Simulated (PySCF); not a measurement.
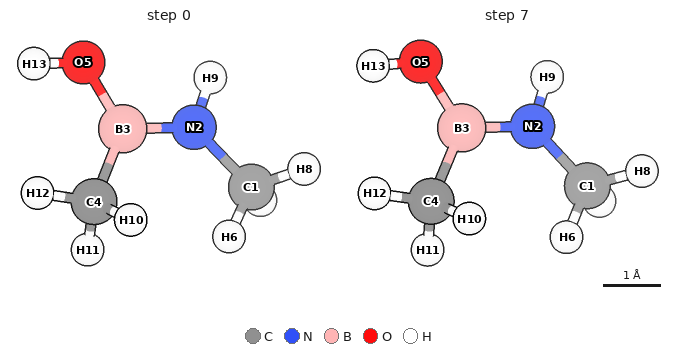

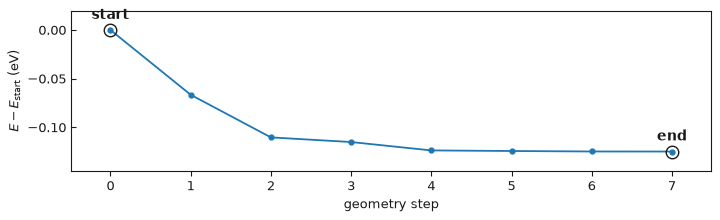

First and last geometry of a relaxation of C2H8BNO, with the history of the run. Style: ball-and-stick. Shown at a tilt.

The start comes from GFN2-xTB. Its atoms were then displaced at random by about 0.01 Å.

These are results of PBE0-D3(BJ)/def2-SVP geometry optimisation, gas phase in PySCF 2.14.0, density-fitted response routines, not measurements. 

### What do the curves and the structures tell?

It converged. After 7 geometry steps the energy has fallen by 0.125 eV. An H atom moves most after the best rigid fit: 0.052 Å. Largest moves by element: H 0.052 Å, C 0.042 Å, N 0.026 Å, B 0.024 Å, O 0.023 Å. Among the contacts that change: C–N 1.470 → 1.434 Å, B–C 1.556 → 1.587 Å, C–H 1.078 → 1.105 Å, H–O 0.985 → 0.959 Å. Among the angles between lasting bonds that change: H–C–H 111.2° → 107.0°, N–C–H 106.7° → 110.1°, B–C–H 114.1° → 111.3°.

Run time: the PBE0-D3(BJ)/def2-SVP geometry optimisation behind this (13 atoms in its input) needed 32 s of wall time on one thread of Arm Neoverse V1, with a peak memory of 0.44 GiB. The host was shared with other jobs, which can slow a run.
